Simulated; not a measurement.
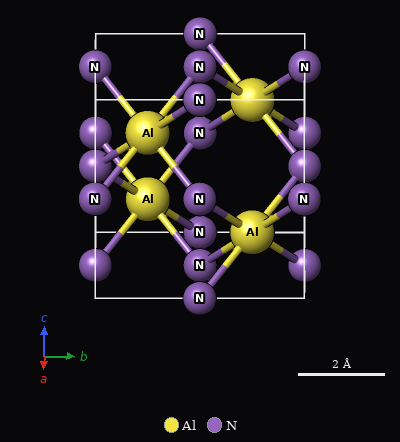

Fig. 1: The structure as given in the input (ball-and-stick view of the cell of the calculation, seen at an oblique angle). Near neighbours in the crystal (not all of them lie inside the picture): Al has 6 N at 2.12 Å; N has 4 Al at 2.12 Å.

## Run report: Al2N3, single-point calculation

System: Al2N3 (10 atoms in the cell).
Method: DFT PBE, scalar-relativistic, plane waves, PAW, spin-polarised.

The structure was made by swapping elements on the sites of another compound; it need not be a known phase. It belongs to a series of runs on one base structure; here: Mg3P2 type (Pn-3m, No. 224). Figures and captions count atoms from 1; the log counts them from 0 in places.

## Input
```yaml
crystal:
  lattice:
    - [4.8983955557, 0.0, 0.0]
    - [0.0, 4.8983955557, 0.0]
    - [0.0, 0.0, 4.8983955557]
  atoms:
    - { symbol: Al, position: [0.25, 0.25, 0.25] }
    - { symbol: Al, position: [0.25, 0.75, 0.75] }
    - { symbol: Al, position: [0.75, 0.75, 0.25] }
    - { symbol: Al, position: [0.75, 0.25, 0.75] }
    - { symbol: "N", position: [0.0, 0.5, 0.5], spin: 1.0 }
    - { symbol: "N", position: [0.0, 0.5, 0.0], spin: 1.0 }
    - { symbol: "N", position: [0.5, 0.0, 0.5], spin: 1.0 }
    - { symbol: "N", position: [0.0, 0.0, 0.5], spin: 1.0 }
    - { symbol: "N", position: [0.5, 0.0, 0.0], spin: 1.0 }
    - { symbol: "N", position: [0.5, 0.5, 0.0], spin: 1.0 }
basis:
  ecutwfc: 420
kpoints:
  mp_grid: { grid: [4, 4, 4] }
hamiltonian:
  xc: pbe
scf:
  occupations: { method: gaussian, width: 0.1 }
  lower_state_search: "off"
output:
  forces: true
  stress: true
  eigenvalues: true
  populations: true
magnetization:
  spin_polarized: true
```

Hardware: 1 thread of Intel Xeon (Sapphire Rapids), 176 GiB of memory available, shared host.

Run as:
```bash
dft run input.yaml --threads 1 --pin off --max-ram 2560MiB --backend cpu --events-out ev --progress --plain --runs-dir out
```

## Log
```
Engine: dft, x86_64-unknown-linux-gnu
Pseudopotentials: kind: paw
Pseudopotential: Al, paw, valence charge 3, recommended cutoff 420 eV (normal), Al.paw
Pseudopotential: N, paw, valence charge 5, recommended cutoff 420 eV (normal), N.paw
Functional definition: PBE
  parameter kappa = 0.804
  parameter beta = 0.06672455060314922
  exchange = pbe_x(kappa = kappa, mu = beta*pi^2/3)
  correlation = pbe_c(beta = beta)
Crystal: 10 atoms, lattice volume = 117.533 Å³
Basis set: ecut = 420 eV, 2301 PW (Γ), exchange–correlation on 72×72×72 points (8 copies of the dense FFT grid, shifted against one another)
Bands: 34, of which v1, the nominal top of the filled ones, is band 21 counted from 1 (20 counted from 0)
Symmetry: 48 space group operations
Space group: Pn-3m (ITA 224), of the structure as read, at distance tolerance 4.9e-5 Å
Magnetic group: BNS 224.110 (UNI 1612), of the structure as read, at distance tolerance 4.9e-5 Å
k-points: 10 of 64
Non-local potential: Al, projectors of the file, l = 0: 2, l = 1: 2, l = 2: 1
Non-local potential: N, projectors of the file, l = 0: 2, l = 1: 2, l = 2: 1
PAW form: soft (Blöchl's): semilocal exchange-correlation on the pseudo side does not see the compensation charge
PAW one-centre angular grid: Al, 110 points (default); XC on 64 Gauss nodes
PAW one-centre angular grid: N, 110 points (default); XC on 64 Gauss nodes
Initial density: superposition of atomic densities (chi_scale 0.1, normalization cell, long waves kept (reshape's long-wave potential 0.01 eV rms))
Starting moments: Σ|m| = 6 μB on 6 of 10 sites
Initial wavefunctions: pseudopotential atomic-orbital guess
Functional: x = pbe(κ = 0.804, μ = 0.2195149727645171), c = pbe(β = 0.06672455060314922)
SCF iter   1: F=—  HF=-4453.855879 eV  |F-HF|=—  |Δ(HF+E_count)|=         —  Δρ=5.84e-2 (↑2.59e-2 ↓5.84e-2)  dr2=9.36e0  dr2_m=5.83e-1  M=3.000 μB ∫|m|=3.339 μB  β_m=0.30  ethr=3.10e-3  ⟨swp⟩=6.6  Hψ=3053  notcnv=0  defer=4
preconditioner: auto → Resta (q_TF=auto, 2.298 Å⁻¹)  ε∞=4.4  [insulator: Δε(μ)=0.866 eV  Ē_g=12.066 eV  σ=0.100 eV  W_gap=1.00  n_scr=26 (ndim 8)  ℏωp=22.2 eV  f_vac=0.000  D(μ)=0.00/eV (n_scr^D=0)  ε∞_Penn≈4.4]
spin=Collinear: Resta preconditioning applied to the charge; magnetization (m = ρ↑ − ρ↓) channel mixes plain (no charge-response kernel on spin).
SCF iter   2: F=—  HF=-4452.296174 eV  |F-HF|=—  |Δ(HF+E_count)|=    1.56e0  Δρ=3.49e-2 (↑1.70e-2 ↓3.49e-2)  dr2=2.97e0  dr2_m=3.12e-1  M=3.000 μB ∫|m|=3.260 μB  β_m=0.30  ethr=3.10e-3  ⟨swp⟩=2.6  Hψ=1350  notcnv=0  defer=109
SCF iter   3: F=—  HF=-4451.735341 eV  |F-HF|=—  |Δ(HF+E_count)|=   5.61e-1  Δρ=1.88e-2 (↑1.88e-2 ↓1.51e-2)  dr2=3.73e-1  dr2_m=1.78e-1  M=3.000 μB ∫|m|=3.201 μB  β_m=0.30  ethr=3.10e-3  ⟨swp⟩=2.0  Hψ=1094  notcnv=0  defer=109
SCF iter   4: F=—  HF=-4451.740069 eV  |F-HF|=—  |Δ(HF+E_count)|=   4.73e-3  Δρ=9.29e-3 (↑9.29e-3 ↓9.11e-3)  dr2=1.11e-2  dr2_m=8.87e-2  M=3.000 μB ∫|m|=3.168 μB  β_m=0.30  ethr=8.87e-4  ⟨swp⟩=3.1  Hψ=1305  notcnv=0  defer=121
SCF iter   5: F=—  HF=-4451.772952 eV  |F-HF|=—  |Δ(HF+E_count)|=   3.29e-2  Δρ=7.14e-3 (↑7.14e-3 ↓6.48e-3)  dr2=3.38e-3  dr2_m=4.84e-2  M=2.999 μB ∫|m|=3.143 μB  β_m=0.30  ethr=2.64e-5  ⟨swp⟩=2.2  Hψ=928  notcnv=0  defer=121
SCF iter   6: F=—  HF=-4451.791944 eV  |F-HF|=—  |Δ(HF+E_count)|=   1.90e-2  Δρ=5.03e-3 (↑4.90e-3 ↓5.03e-3)  dr2=1.65e-4  dr2_m=2.65e-2  M=2.999 μB ∫|m|=3.123 μB  β_m=0.30  ethr=8.04e-6  ⟨swp⟩=2.1  Hψ=985  notcnv=0  defer=121
SCF iter   7: F=—  HF=-4451.800867 eV  |F-HF|=—  |Δ(HF+E_count)|=   8.92e-3  Δρ=3.80e-3 (↑3.63e-3 ↓3.80e-3)  dr2=9.40e-5  dr2_m=1.48e-2  M=2.998 μB ∫|m|=3.109 μB  β_m=0.30  ethr=3.92e-7  ⟨swp⟩=2.0  Hψ=995  notcnv=0  defer=121
Mixer restart at iter 7: flushing history
spin-set hold released at iteration 7 (site moments contracting): the magnetisation degrees of freedom join the quasi-Newton model from the next iteration; the mixer history was flushed
SCF iter   8: F=—  HF=-4451.805800 eV  |F-HF|=—  |Δ(HF+E_count)|=   4.93e-3  Δρ=2.86e-3 (↑2.73e-3 ↓2.86e-3)  dr2=5.87e-5  dr2_m=8.40e-3  M=2.998 μB ∫|m|=3.097 μB  β_m=0.65  ethr=2.24e-7  ⟨swp⟩=2.0  Hψ=1021  notcnv=0  defer=121
SCF iter   9: F=—  HF=-4451.812331 eV  |F-HF|=—  |Δ(HF+E_count)|=   6.53e-3  Δρ=1.84e-4 (↑1.84e-4 ↓1.65e-4)  dr2=1.86e-6  dr2_m=3.26e-5  M=2.995 μB ∫|m|=3.059 μB  β_m=0.82  ethr=1.40e-7  ⟨swp⟩=3.0  Hψ=1259  notcnv=0  defer=121
SCF iter  10: F=—  HF=-4451.812391 eV  |F-HF|=—  |Δ(HF+E_count)|=   6.08e-5  Δρ=6.06e-5 (↑4.94e-5 ↓6.06e-5)  dr2=5.38e-7  dr2_m=3.22e-6  M=2.996 μB ∫|m|=3.055 μB  β_m=0.91  ethr=4.43e-9  ⟨swp⟩=3.4  Hψ=1292  notcnv=0  defer=121
SCF iter  11: F=—  HF=-4451.812400 eV  |F-HF|=—  |Δ(HF+E_count)|=   8.33e-6  Δρ=1.40e-5 (↑1.40e-5 ↓6.38e-6)  dr2=3.03e-7  dr2_m=4.15e-8  M=2.996 μB ∫|m|=3.053 μB  β_m=0.84  ethr=1.28e-9  ⟨swp⟩=3.0  Hψ=1132  notcnv=0  defer=121
iter 12 did not close the SCF: its close was put off for a magnetic moment that had not settled (scf_convergence_deferred on its scf_iter line)
SCF iter  12: F=-4451.812400 eV  HF=-4451.812400 eV  |F-HF|=1.86e-10  |Δ(HF+E_count)|=   2.75e-8  Δρ=3.63e-6 (↑2.44e-6 ↓3.63e-6)  dr2=1.93e-8  dr2_m=6.83e-9  M=2.996 μB ∫|m|=3.053 μB  β_m=0.89  ethr=2.38e-10  ⟨swp⟩=9.9  Hψ=3456  notcnv=0
SCF iter  13: F=-4451.812400 eV  HF=-4451.812400 eV  |F-HF|=1.09e-11  |Δ(HF+E_count)|=   1.00e-8  Δρ=6.52e-7 (↑4.89e-7 ↓6.52e-7)  dr2=1.20e-9  dr2_m=1.83e-10  M=2.996 μB ∫|m|=3.053 μB  ethr=4.59e-11  ⟨swp⟩=1.3  Hψ=1671  notcnv=0
SCF 1 converged in 13 iterations: F = -4451.812400 eV  dr2 = 1.20e-9
  greatest PAW one-centre occupation: 0.826 electrons in one spin orbital (limit 2), on the N atom at site 8 (counted from 0), in its partial waves of l = 0
```

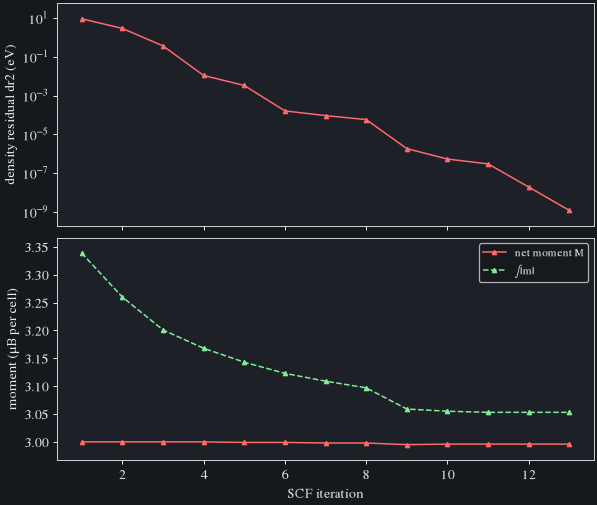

Fig. 2: Convergence of the self-consistent field: density residual dr2 and magnetic moment against the SCF iteration. The residual falls at every step. The net moment stays at 3.0 μB per cell.

```
SCF converged after 13 iterations
Magnetization: 2.9955 μB (22.4978 up, 19.5022 down)
Absolute magnetization: 3.0528 μB (∫|ρ↑−ρ↓|, with the PAW one-centre terms)
Spin contamination: 0.0101 ħ² per cell (⟨S²⟩ above its minimum at these occupations)
Per-site moments (μB) at R_I (Å): [(0.009343808519335745, 0.8749403414855794), (0.009343808519335708, 0.8749403414855794), (0.009343808519335748, 0.8749403414855794), (0.009343808519335724, 0.8749403414855794), (0.4316947160012356, 0.8749403414855794), (0.43169471600123627, 0.8749403414855794), (0.4316947160012365, 0.8749403414855794), (0.43169471600123627, 0.8749403414855794), (0.4316947160012355, 0.8749403414855794), (0.4316947160012364, 0.8749403414855794)]
Free energy (F): -4451.812400 eV
Harris-Foulkes:  -4451.812400 eV  (|F-HF|=1.09e-11)
Internal energy: -4451.811518 eV  (E = F + TS)
E sigma→0 (E₀):  -4451.811959 eV
Entropy (-TS):   -0.000881 eV (-0.088 meV/atom)
Fermi energy:    6.469269 eV
--- Per-component energies (eV) ---
  E_band       = 7.951012
  E_kinetic    = 846.767464
  E_local      = -1367.347194  (includes V_loc(G=0)·N_el)
  E_nonlocal   = 311.407603
  E_hartree    = 451.501793
  E_xc         = -511.964675
  E_vxc        = -564.321346  (∫ρ·V_xc dr)
  E_paw        = -2625.881706  (= ΣΔE_a)
  E_vpaw       = -121.558385  (= ΣTr[D̂ρ^β])
  E_aug_tail   = 0.000498  (compensation charges beyond the density's cutoff)
  E_ewald      = -1556.295302
  E_smearing   = -0.000881  (= −TS)
  E_closure    = -0.000000  (closes the sum)
  Σ components = -4451.812400   (vs F -4451.812400, Δ=0.00e0)
--- Forces (eV/Å), atoms counted from 1 ---
  atom   1  Al     0.00000000    -0.00000000     0.00000000
  atom   2  Al     0.00000000    -0.00000000    -0.00000000
  atom   3  Al     0.00000000    -0.00000000    -0.00000000
  atom   4  Al     0.00000000    -0.00000000     0.00000000
  atom   5  N      0.00000000    -0.00000000     0.00000000
  atom   6  N     -0.00000000    -0.00000000     0.00000000
  atom   7  N      0.00000000    -0.00000000    -0.00000000
  atom   8  N     -0.00000000     0.00000000    -0.00000000
  atom   9  N      0.00000000     0.00000000    -0.00000000
  atom  10  N     -0.00000000    -0.00000000     0.00000000
  max |Σ_I F_I| component: 3.61e-19 eV/Å
--- Stress (GPa, compression-positive) ---
      -20.534706       0.000000       0.000000
        0.000000     -20.534706       0.000000
        0.000000       0.000000     -20.534706
  P = ⅓ Tr σ = -20.5347 GPa (-205.347 kbar)
--- Band table (eV; the first three rows and the last of 20) ---
  k-point 0 ↑: bands = ["-10.0313", "-8.2147", "-8.2147", "-6.1087", "-6.1087", "-5.5765", "-0.5555", "-0.5555", "-0.5555", "1.1261", "1.1261", "1.1261", "3.3190", "3.3190", "3.3190", "4.2370", "4.2370", "4.2370", "7.0558", "7.2369", "7.2369", "7.2369", "7.3281", "7.3281", "7.3281", "7.8057", "11.2353", "11.2353", "11.2353", "14.4484", "14.4484", "14.4484", "15.8120", "15.8120"]
  k-point 1 ↑: bands = ["-9.8047", "-8.5146", "-7.9867", "-6.5414", "-6.0879", "-5.7915", "-0.3551", "-0.3551", "0.3443", "0.9817", "0.9817", "2.0067", "2.8610", "3.2101", "3.2101", "3.9808", "3.9808", "3.9868", "6.0919", "6.2651", "7.2287", "7.2287", "7.3318", "7.3318", "8.0776", "8.6694", "11.4814", "12.0332", "12.0332", "13.5633", "14.5001", "14.6266", "14.6266", "15.4494"]
  k-point 2 ↑: bands = ["-9.2017", "-9.2017", "-7.3552", "-7.3552", "-6.0088", "-6.0088", "-0.0376", "-0.0376", "0.6874", "0.6874", "1.9294", "1.9294", "3.2557", "3.2557", "3.6253", "3.6253", "4.0553", "4.0553", "4.3628", "4.3628", "7.2289", "7.2289", "7.3329", "7.3329", "9.4381", "9.4381", "12.1006", "12.1006", "13.0886", "13.0886", "13.8839", "13.8839", "14.4619", "14.4619"]
  k-point 9 ↓: bands = ["-7.2196", "-7.2196", "-7.2196", "-7.0516", "-7.0516", "-7.0516", "-0.0532", "0.9776", "3.9099", "3.9099", "3.9099", "4.3779", "4.3779", "4.4957", "4.4957", "4.4957", "4.7109", "4.7109", "4.7109", "4.7698", "4.7698", "4.8990", "4.8990", "4.8990", "11.7971", "11.7971", "11.7971", "12.3464", "12.3464", "12.3464", "12.5111", "12.7068", "17.0481", "18.7529"]
--- Löwdin populations: 10 sites ---
  site symbol       q [e]    m [muB]
     0     Al      1.9903    -0.0286
     1     Al      1.9903    -0.0286
     2     Al      1.9903    -0.0286
     3     Al      1.9903    -0.0286
     4      N      5.6245     0.5151
     5      N      5.6245     0.5151
     6      N      5.6245     0.5151
     7      N      5.6245     0.5151
     8      N      5.6245     0.5151
     9      N      5.6245     0.5151
  spilling = 0.006948 (of n_electrons = 42.000000)
```

## File populations.tsv
```
# site	symbol	l	j	q_up	q_dn
# orbitals = lowdin
# n_electrons = 42.000000
# spilling = 0.006948
0	Al	0_3S	-	0.303531	0.315323
0	Al	1_3P	-	0.677310	0.694114
1	Al	0_3S	-	0.303531	0.315323
1	Al	1_3P	-	0.677310	0.694114
2	Al	0_3S	-	0.303531	0.315323
2	Al	1_3P	-	0.677310	0.694114
3	Al	0_3S	-	0.303531	0.315323
3	Al	1_3P	-	0.677310	0.694114
4	N	0_2S	-	0.814923	0.787667
4	N	1_2P	-	2.254870	1.767049
5	N	0_2S	-	0.814923	0.787667
5	N	1_2P	-	2.254870	1.767049
6	N	0_2S	-	0.814923	0.787667
6	N	1_2P	-	2.254870	1.767049
7	N	0_2S	-	0.814923	0.787667
7	N	1_2P	-	2.254870	1.767049
8	N	0_2S	-	0.814923	0.787667
8	N	1_2P	-	2.254870	1.767049
9	N	0_2S	-	0.814923	0.787667
9	N	1_2P	-	2.254870	1.767049
```

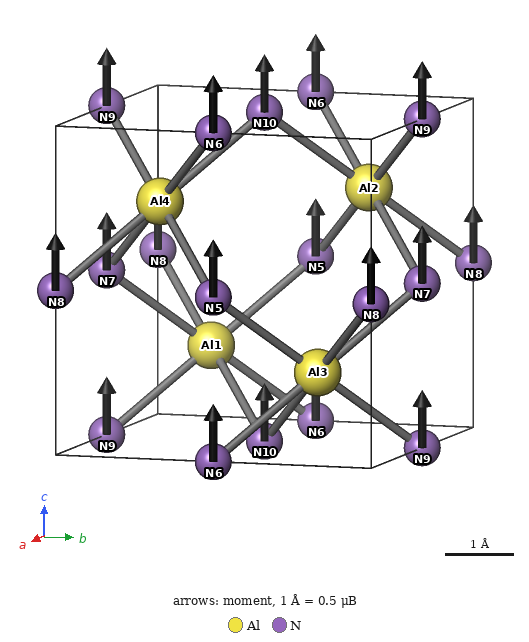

Fig. 3: Magnetic moments of the sites as black arrows (ball-and-stick view of the cell of the calculation, seen slightly off an axis; atoms are numbered from 1 in the order of the input); small moments hardly show. The run is collinear, so the axis drawn is arbitrary. Site moments: all 6 N atoms (0.43 μB). They are counted near the atoms and needn't add up to the moment of the cell.

## Key numbers

| quantity | value |
| --- | --- |
| outcome | converged |
| space group (tolerance 0.01 Å) | Pn-3m (224) |
| electrons treated | 42 |
| free energy | −4451.8124 eV |
| Fermi energy | 6.469 eV |
| gap on the k-point mesh | none (metallic) |
| net moment of the cell | 3.00 μB |
| integrated absolute moment | 3.05 μB |
| pressure | −20.53 GPa |
| largest force (length of the vector) | under 0.001 eV/Å |
| wall time | 8.2 s |
| peak memory | 0.43 GiB |

## Remarks

The cell is under a tension of 21 GPa at this level, so it is not at its equilibrium volume.
